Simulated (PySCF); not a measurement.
# Geometry relaxation of SiS

System: SiS (silylene, thioxo-), SMILES [Si-]#[S+].
Method: HF/6-31G*, RHF (PySCF 2.14.0).

Figures and captions count atoms from 1; the log counts them from 0 in places.

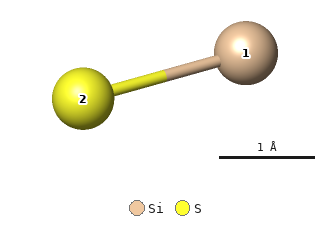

**Figure 1.** The structure as given in the input (ball-and-stick view, seen at a tilt; atoms are numbered from 1 in the order of the input).

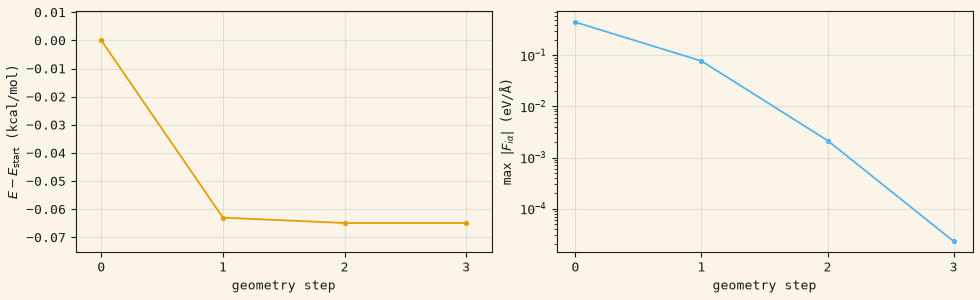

**Figure 2.** Progress of the relaxation, step by step (steps are counted from 0). The largest moves after the best rigid fit, 0.006 Å, are those of Si1 and S2. Largest moves by element: Si 0.006 Å, S 0.006 Å. Among the contacts that change: Si1–S2 1.929 → 1.917 Å. After 3 geometry steps the energy has fallen by 0.06 kcal/mol. The largest force component goes from 0.45 to under 0.0001 eV/Å. (Atoms are counted from 1 in the order of the input.)

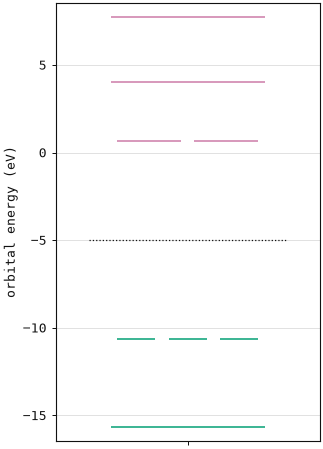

**Figure 3.** Orbital energies near the frontier; the dotted line parts filled from empty levels, and levels within 0.02 eV of each other stand side by side. Highest filled −10.65 eV, lowest empty 0.67 eV, 11.32 eV apart.

These pictures come from the run below.

Input file (calc.py)
```python
# silylene, thioxo-
from pyscf import gto, symm
from pyscf.hessian import thermo
from pyscf.geomopt.geometric_solver import kernel as optimise

molecule = gto.M(
    atom=[
    ('Si', (0.000000, 0.000000, -0.964661)),
    ('S', (0.000000, 0.000000, 0.964661)),
],
    basis='6-31g*',
    verbose=3,
    spin=0,
    charge=0,
    max_memory=1860,
)

hf = molecule.RHF()
hf.conv_tol = 1e-10
converged, mol_eq = optimise(hf, maxsteps=80)
print('converged:', converged)
print(mol_eq.tostring())

hf.reset(mol_eq)
molecule = mol_eq
hf.kernel()
e_final = hf.e_tot
print('E(%s) = %.9f' % ('HF', e_final))
hess = hf.Hessian().kernel()
modes = thermo.harmonic_analysis(molecule, hess)
thermo.dump_normal_mode(molecule, modes)
symm.geom.TOLERANCE = 1e-3  # for the symmetry number
th = thermo.thermo(hf, modes['freq_au'], 298.15, 101325)
thermo.dump_thermo(molecule, th)
```

Run as:
```bash
OMP_NUM_THREADS=1 python calc.py
```

The program's output
```
#|     Arguments passed to driver run_optimizer():      |#
customengine              <pyscf.geomopt.geometric_solver.PySCFEngine object>
maxiter                   80
----------------------------------------------------------
Custom engine selected.
Bonds will be generated from interatomic distances less than 1.20 times sum of covalent radii
6 internal coordinates being used (instead of 6 Cartesians)
Internal coordinate system (atoms numbered from 1):
Distance 1-2
Translation-X 1-2
Translation-Y 1-2
Translation-Z 1-2
Rotation-A 1-2
Rotation-B 1-2
Rotation-C 1-2
<class 'geometric.internal.Distance'> : 1
<class 'geometric.internal.TranslationX'> : 1
<class 'geometric.internal.TranslationY'> : 1
<class 'geometric.internal.TranslationZ'> : 1
<class 'geometric.internal.RotationA'> : 1
<class 'geometric.internal.RotationB'> : 1
<class 'geometric.internal.RotationC'> : 1
> ===== Optimization Info: ====
> Job type: Energy minimization
> Maximum number of optimization cycles: 80
> Initial / maximum trust radius (Angstrom): 0.100 / 0.300
> Convergence Criteria:
> Will converge when all 5 criteria are reached:
>  |Delta-E| < 1.00e-06
>  RMS-Grad  < 3.00e-04
>  Max-Grad  < 4.50e-04
>  RMS-Disp  < 1.20e-03
>  Max-Disp  < 1.80e-03
> === End Optimization Info ===

Geometry optimization cycle 1
Cartesian coordinates (Angstrom)
 Atom        New coordinates             dX        dY        dZ
  Si   0.000000   0.000000  -0.964661    0.000000  0.000000  0.000000
   S   0.000000   0.000000   0.964661    0.000000  0.000000  0.000000

WARN: Mole.unit (angstrom) is changed to Bohr

converged SCF energy = -686.439355091966
--------------- RHF_Scanner gradients ---------------
         x                y                z
0 Si    -0.0000000000    -0.0000000000    -0.0086663242
1 S     0.0000000000     0.0000000000     0.0086663242
----------------------------------------------
cycle 1: E = -686.439355092  dE = -686.439  norm(grad) = 0.012256
Step    0 : Gradient = 8.666e-03/8.666e-03 (rms/max) Energy = -686.4393550920
Hessian Eigenvalues: 5.00000e-02 5.00000e-02 5.00000e-02 ... 5.00000e-02 5.00000e-02 4.41386e-01

Geometry optimization cycle 2
Cartesian coordinates (Angstrom)
 Atom        New coordinates             dX        dY        dZ
  Si   0.000000   0.000000  -0.959466    0.000000  0.000000  0.005195
   S  -0.000000  -0.000000   0.959466   -0.000000 -0.000000 -0.005195
converged SCF energy = -686.439455492946
--------------- RHF_Scanner gradients ---------------
         x                y                z
0 Si    -0.0000000000    -0.0000000000    -0.0015064880
1 S     0.0000000000     0.0000000000     0.0015064880
----------------------------------------------
cycle 2: E = -686.439455493  dE = -0.000100401  norm(grad) = 0.0021305
Step    1 : Displace = 5.195e-03/5.195e-03 (rms/max) Trust = 1.000e-01 (=) Grad = 1.506e-03/1.506e-03 (rms/max) E (change) = -686.4394554929 (-1.004e-04) Quality = 1.180
Hessian Eigenvalues: 5.00000e-02 5.00000e-02 5.00000e-02 ... 5.00000e-02 5.00000e-02 3.64659e-01

Geometry optimization cycle 3
Cartesian coordinates (Angstrom)
 Atom        New coordinates             dX        dY        dZ
  Si   0.000000   0.000000  -0.958373    0.000000  0.000000  0.001093
   S  -0.000000  -0.000000   0.958373   -0.000000 -0.000000 -0.001093
converged SCF energy = -686.439458523499
--------------- RHF_Scanner gradients ---------------
         x                y                z
0 Si    -0.0000000000     0.0000000000     0.0000418997
1 S     0.0000000000    -0.0000000000    -0.0000418997
----------------------------------------------
cycle 3: E = -686.439458523  dE = -3.03055e-06  norm(grad) = 5.92552e-05
Step    2 : Displace = 1.093e-03/1.093e-03 (rms/max) Trust = 1.414e-01 (+) Grad = 4.190e-05/4.190e-05 (rms/max) E (change) = -686.4394585235 (-3.031e-06) Quality = 0.974
Hessian Eigenvalues: 5.00000e-02 5.00000e-02 5.00000e-02 ... 5.00000e-02 5.00000e-02 3.74801e-01

Geometry optimization cycle 4
Cartesian coordinates (Angstrom)
 Atom        New coordinates             dX        dY        dZ
  Si   0.000000   0.000000  -0.958402    0.000000 -0.000000 -0.000030
   S  -0.000000  -0.000000   0.958402   -0.000000  0.000000  0.000030
converged SCF energy = -686.439458525822
--------------- RHF_Scanner gradients ---------------
         x                y                z
0 Si     0.0000000000    -0.0000000000    -0.0000004477
1 S    -0.0000000000     0.0000000000     0.0000004477
----------------------------------------------
cycle 4: E = -686.439458526  dE = -2.32308e-09  norm(grad) = 6.3309e-07
Step    3 : Displace = 2.958e-05/2.958e-05 (rms/max) Trust = 2.000e-01 (+) Grad = 4.477e-07/4.477e-07 (rms/max) E (change) = -686.4394585258 (-2.323e-09) Quality = 0.992
Hessian Eigenvalues: 5.00000e-02 5.00000e-02 5.00000e-02 ... 5.00000e-02 5.00000e-02 3.74801e-01
Converged! =D

converged: True
Si          0.00000000        0.00000000       -0.95840248
S          -0.00000000       -0.00000000        0.95840248
converged SCF energy = -686.439458525822
E(HF) = -686.439458526
Mode                                 0
Irrep
Freq [cm^-1]                      815.1843
Reduced mass [au]                  29.8109
Force const [Dyne/A]               11.6718
Char temp [K]                    1172.8687
Normal mode                   x     y     z
       0  Si                 0.00  0.00 -0.14
       1   S                -0.00 -0.00  0.12
temperature 298.1500 [K]
pressure 101325.00 [Pa]
Rotational constants [GHz] inf 9.18804 9.18804
Symmetry number 1
Zero-point energy (ZPE) 0.00186 [Eh]   4875.885 [J/mol]
                           tot       elec      trans        rot        vib
Entropy [J/mol/K]       223.151      0.000    159.839     62.495      0.817
Cv [J/mol/K]             23.405      0.000     12.472      8.314      2.619
Cp [J/mol/K]             31.720      0.000     20.786      8.314      2.619
Internal energy [J/mol]                      3718.434   2478.956   5070.524
Internal energy [Eh]   -686.43517  -686.43946
Enthalpy [J/mol]                             6197.391   2478.956   5070.524
Enthalpy [Eh]          -686.43422
Gibbs free energy [J/mol]                  -41458.703 -16153.884   4826.894
Gibbs free energy [Eh] -686.45956
```

Trajectory as extended XYZ (Å, eV, eV/Å), 4 frames, from step=0 to step=3
```
2
Properties=species:S:1:pos:R:3:forces:R:3 step=0 energy=-18678.96643
Si    0.0000    0.0000   -0.9647    0.0000   0.0000   0.4456
S     0.0000    0.0000    0.9647    0.0000   0.0000  -0.4456
2
Properties=species:S:1:pos:R:3:forces:R:3 step=1 energy=-18678.96916
Si    0.0000    0.0000   -0.9595    0.0000   0.0000   0.0775
S     0.0000    0.0000    0.9595    0.0000   0.0000  -0.0775
2
Properties=species:S:1:pos:R:3:forces:R:3 step=2 energy=-18678.96924
Si    0.0000    0.0000   -0.9584    0.0000   0.0000  -0.0022
S     0.0000    0.0000    0.9584    0.0000   0.0000   0.0022
2
Properties=species:S:1:pos:R:3:forces:R:3 step=3 energy=-18678.96924
Si    0.0000    0.0000   -0.9584    0.0000   0.0000   0.0000
S     0.0000    0.0000    0.9584    0.0000   0.0000   0.0000
```

Summary

- outcome: converged
- total energy: −686.439459 hartree
- basis functions: 36
- HOMO: −10.65 eV
- LUMO: 0.67 eV
- zero-point energy: 0.001857 hartree
- dipole moment: 2.44 D
- wavenumbers, lowest and highest: 815 cm⁻¹
- hardware: 1 thread of Arm Neoverse V1, 24 GiB of memory available, shared host
- wall time: 11 s
- peak memory: 0.13 GiB
